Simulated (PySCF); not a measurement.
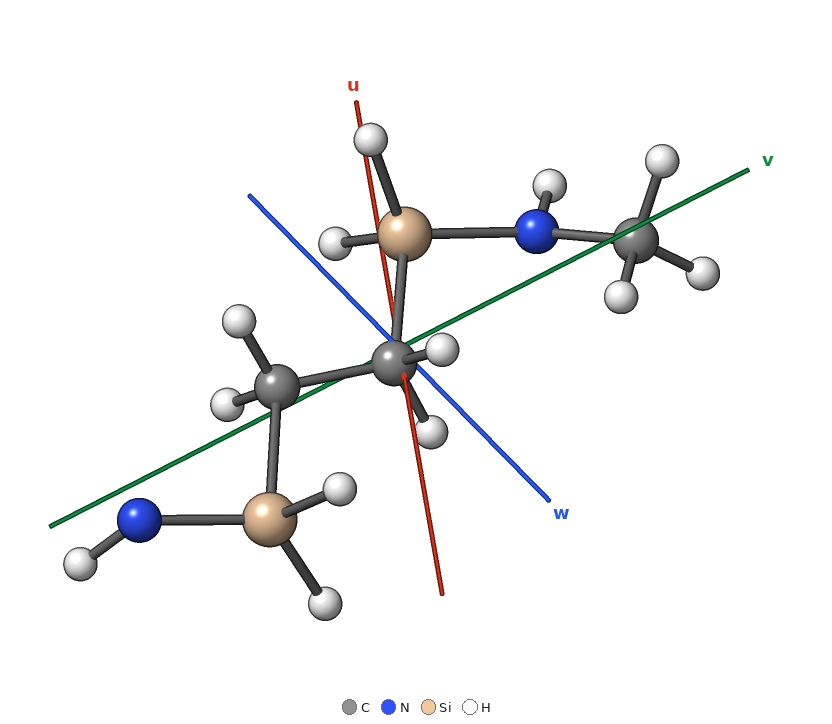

The lines u, v and w are the principal axes of the g tensor. The species is neutral and a spin doublet. The geometry was computed by an optimisation with GFN2-xTB. No frequency run is at hand to confirm it as a minimum. Method: UKS B3LYP, pcH-1 on C H N Si, non-relativistic, mean-field spin-orbit, GIAO (PySCF 2.14.0).

Along which axis does g lie farthest from the free-electron value?

Answer. Along v: the shift is 6956 ppm.

Give the principal values and shifts.

```
axis        g  shift (ppm)
   u  2.00207         −247
   v  2.00928         6956
   w  2.00383         1508
```

The geometry is semi-empirical. Around Si such bond lengths and angles can be off by a tenth of an ångström or more and by several degrees, and values that hang on the shape move with them.

The PySCF run behind this (20 atoms in its input) took 2.5 min of wall time on one thread of Arm Neoverse V1, with a peak memory of 1.1 GiB. The host was shared, so the time is rough.
